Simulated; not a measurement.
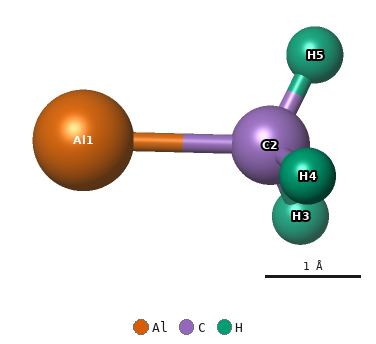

**Figure 1.** The starting structure (ball-and-stick view, seen at a tilt; atoms are numbered from 1 in the order of the input). Sticks mark near contacts.

Run report: CH$_{3}$Al, geometry relaxation

System: CH$_{3}$Al.
Method: PBE0/def2-SVP, RKS.

Figures and captions count atoms from 1; the log counts them from 0 in places.

## What the program printed
```
The last accepted step is kept in runs//last_step.txt (removed where the run ends without a failure and the disk answers)
Functional definition: PBE0
  name "PBE0"
  parameter a = 0.25
  parameter kappa = 0.804
  parameter beta = 0.06672455060314922
  exchange = (1 - a)*pbe_x(kappa = kappa, mu = beta*pi^2/3) + a*exact_x
  correlation = pbe_c(beta = beta)
494 factors; integrals over basis functions are off by at most 3.4e-4 eV
mean field evaluation 1: about -7668.7644 eV, gradient 4.7e1 eV
mean field evaluation 2: about -7664.5298 eV, gradient 5.7e1 eV
mean field evaluation 4: about -7674.4162 eV, gradient 3.3e-1 eV
mean field evaluation 8: about -7674.4153 eV, gradient 1.9e-3 eV
mean field -7674.41525669 eV, -282.0295587779 hartree, gradient 1.4e-5 eV, S^2 0.000000; 0 other end points of the search recorded, 0 dependent functions left out
the calculation of the forces begins
reference -7674.41527954 eV, -282.0295596177 hartree; 11, 11 occupied and 36, 36 virtual orbitals, 494 factors
relax step   1: F+E_penalty+E_count = -7674.41525669 eV  Δ(F+E_penalty+E_count) = +0.000e0 eV  max|allowed force component| = 3.619e-1 eV/Å  Δτ_max = 0.0000 Å  (21 SCF iters, accepted)
these checks for a lower state are left out or cut short: starts, cluster_reference, orbital_swaps, neighbouring_geometries, increment
494 factors; integrals over basis functions are off by at most 3.5e-4 eV
mean field evaluation 16: about -7674.4276 eV, gradient 1.5e-2 eV
mean field -7674.42759268 eV, -282.0300121173 hartree, gradient 1.5e-5 eV, S^2 0.000000; 0 other end points of the search recorded, 0 dependent functions left out
the calculation of the forces begins
reference -7674.42761557 eV, -282.0300129584 hartree; 11, 11 occupied and 36, 36 virtual orbitals, 494 factors
relax step   2: F+E_penalty+E_count = -7674.42759268 eV  Δ(F+E_penalty+E_count) = -1.234e-2 eV  max|allowed force component| = 1.321e-1 eV/Å  Δτ_max = 0.0205 Å  (22 SCF iters, accepted)
these checks for a lower state are left out or cut short: starts, cluster_reference, orbital_swaps, neighbouring_geometries, increment
494 factors; integrals over basis functions are off by at most 3.6e-4 eV
mean field -7674.43020451 eV, -282.0301081000 hartree, gradient 1.7e-5 eV, S^2 0.000000; 0 other end points of the search recorded, 0 dependent functions left out
the calculation of the forces begins
reference -7674.43022744 eV, -282.0301089426 hartree; 11, 11 occupied and 36, 36 virtual orbitals, 494 factors
relax step   3: F+E_penalty+E_count = -7674.43020451 eV  Δ(F+E_penalty+E_count) = -2.612e-3 eV  max|allowed force component| = 3.463e-2 eV/Å  Δτ_max = 0.0181 Å  (22 SCF iters, accepted)
these checks for a lower state are left out or cut short: starts, cluster_reference, orbital_swaps, neighbouring_geometries, increment
494 factors; integrals over basis functions are off by at most 3.6e-4 eV
mean field -7674.43046240 eV, -282.0301175773 hartree, gradient 8.7e-6 eV, S^2 0.000000; 0 other end points of the search recorded, 0 dependent functions left out
the calculation of the forces begins
reference -7674.43048534 eV, -282.0301184205 hartree; 11, 11 occupied and 36, 36 virtual orbitals, 494 factors
relax step   4: F+E_penalty+E_count = -7674.43046240 eV  Δ(F+E_penalty+E_count) = -2.579e-4 eV  max|allowed force component| = 6.498e-3 eV/Å  Δτ_max = 0.0114 Å  (22 SCF iters, accepted)
494 factors; integrals over basis functions are off by at most 3.6e-4 eV
mean field evaluation 32: about -7664.4841 eV, gradient 5.7e1 eV
```

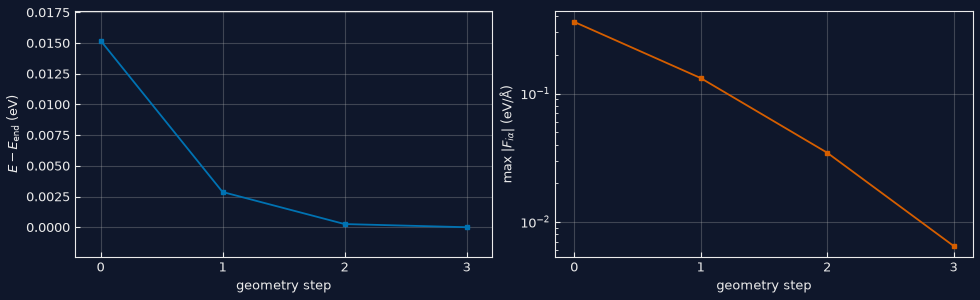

**Figure 2.** Progress of the relaxation, step by step (the first geometry is step 0 here and step 1 in the log).

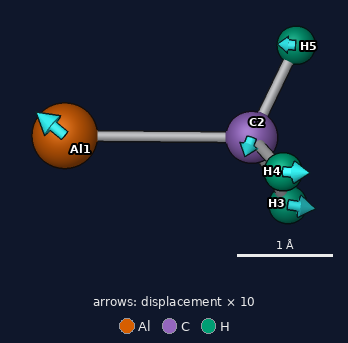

**Figure 3.** The starting structure with the displacements as teal arrows, magnified 10 times (ball-and-stick view, seen at a tilt). The two geometries are laid on each other by the best rigid fit. The largest move after the best rigid fit is that of Al1, 0.041 Å. Largest moves by element: Al 0.041 Å, H 0.031 Å, C 0.023 Å. Among the contacts that change: Al1–C2 1.969 → 1.995 Å, C2–H5 1.091 → 1.107 Å, C2–H3 1.097 → 1.107 Å. Among the angles that change: Al1–C2–H3 109.3° → 111.9°, Al1–C2–H5 114.5° → 112.0°. Over 3 geometry steps the energy falls by 0.015 eV. Largest force component: 0.36 eV/Å at the start, 0.0065 eV/Å at the end. (Atoms are counted from 1 in the order of the input.)

```
mean field -7674.43046240 eV, -282.0301175773 hartree, gradient 8.7e-6 eV, S^2 0.000000; 1 other end points of the search recorded, 0 dependent functions left out
the calculation of the forces begins
reference -7674.43048534 eV, -282.0301184205 hartree; 11, 11 occupied and 36, 36 virtual orbitals, 494 factors
Total energy: -7674.43048534 eV, -282.0301184205 hartree
Atom 0 at     0.750114     0.741747     0.212143 Å, force     0.000780    -0.002607     0.001448 eV/Å
Atom 1 at     0.858535    -1.110338     0.944474 Å, force    -0.000594     0.006498    -0.002763 eV/Å
Atom 2 at     0.919355    -1.869219     0.141357 Å, force     0.000020    -0.001625     0.001025 eV/Å
Atom 3 at    -0.025732    -1.363732     1.559664 Å, force     0.000377    -0.001832     0.000503 eV/Å
Atom 4 at     1.748227    -1.250759     1.587361 Å, force    -0.000583    -0.000435    -0.000214 eV/Å
Dipole moment:     0.010516    -0.178319     0.070560 e Å
```

## Trajectory as extended XYZ (Å, eV, eV/Å), 4 frames, from step=1 to step=4
```
5
Properties=species:S:1:pos:R:3:forces:R:3 step=1 energy=-7674.41526
Al    0.7310    0.7055    0.2119    0.0058   0.3136  -0.1075
C     0.8773   -1.1114    0.9578   -0.1863   0.2088  -0.2004
H     0.9153   -1.8382    0.1374    0.0526  -0.2853  -0.2037
H    -0.0218   -1.3379    1.5435   -0.2339  -0.1305   0.2303
H     1.7487   -1.2703    1.5944    0.3619  -0.1066   0.2812
5
Properties=species:S:1:pos:R:3:forces:R:3 step=2 energy=-7674.42759
Al    0.7354    0.7251    0.2080    0.0132   0.1321  -0.0379
C     0.8716   -1.1084    0.9528   -0.1057   0.0271  -0.0820
H     0.9174   -1.8517    0.1374    0.0249  -0.0875  -0.0402
H    -0.0248   -1.3484    1.5514   -0.0498  -0.0472   0.0724
H     1.7508   -1.2690    1.5955    0.1175  -0.0245   0.0877
5
Properties=species:S:1:pos:R:3:forces:R:3 step=3 energy=-7674.43020
Al    0.7436    0.7413    0.2078    0.0104  -0.0062   0.0093
C     0.8636   -1.1078    0.9470   -0.0346  -0.0319  -0.0122
H     0.9191   -1.8648    0.1405    0.0031   0.0134   0.0133
H    -0.0252   -1.3599    1.5578    0.0163   0.0064  -0.0070
H     1.7494   -1.2611    1.5918    0.0047   0.0183  -0.0034
5
Properties=species:S:1:pos:R:3:forces:R:3 step=4 energy=-7674.43046
Al    0.7501    0.7417    0.2121    0.0008  -0.0026   0.0014
C     0.8585   -1.1103    0.9445   -0.0006   0.0065  -0.0028
H     0.9194   -1.8692    0.1414    0.0000  -0.0016   0.0010
H    -0.0257   -1.3637    1.5597    0.0004  -0.0018   0.0005
H     1.7482   -1.2508    1.5874   -0.0006  -0.0004  -0.0002
```

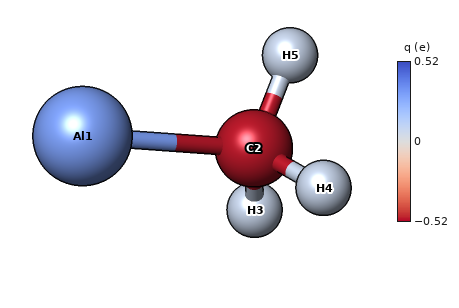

**Figure 4.** Mulliken charges, as the colour of each atom (ball-and-stick view, seen at a tilt; atoms are numbered from 1 in the order of the input). By element: Al +0.30, C −0.50 and H +0.07 e.

The run was set up as follows.

## The input
```yaml
crystal:
  periodic: [false, false, false]
  atoms:
    - {symbol: Al, position_ang: [0.731000, 0.705500, 0.211900]}
    - {symbol: C, position_ang: [0.877300, -1.111400, 0.957800]}
    - {symbol: H, position_ang: [0.915300, -1.838200, 0.137400]}
    - {symbol: H, position_ang: [-0.021800, -1.337900, 1.543500]}
    - {symbol: H, position_ang: [1.748700, -1.270300, 1.594400]}
basis:
  gaussian: {orbitals: def2-SVP}
hamiltonian: {xc: pbe0}
relax: {}
```

Command:
```bash
dft run run.yaml --threads 1 --pin off --max-ram 3480MiB --events-out events.jsonl --progress --plain --runs-dir runs
```

## Results in brief

- outcome: converged
- total energy: −282.030118 hartree
- basis functions: 47
- largest force: 0.007 eV/Å
- SCF solution under orbital rotations: stable
- dipole moment: 0.92 D
- hardware: 1 thread of Arm Neoverse V1, 24 GiB of memory available, shared host
- wall time: 4.5 s
- peak memory: 0.1 GiB
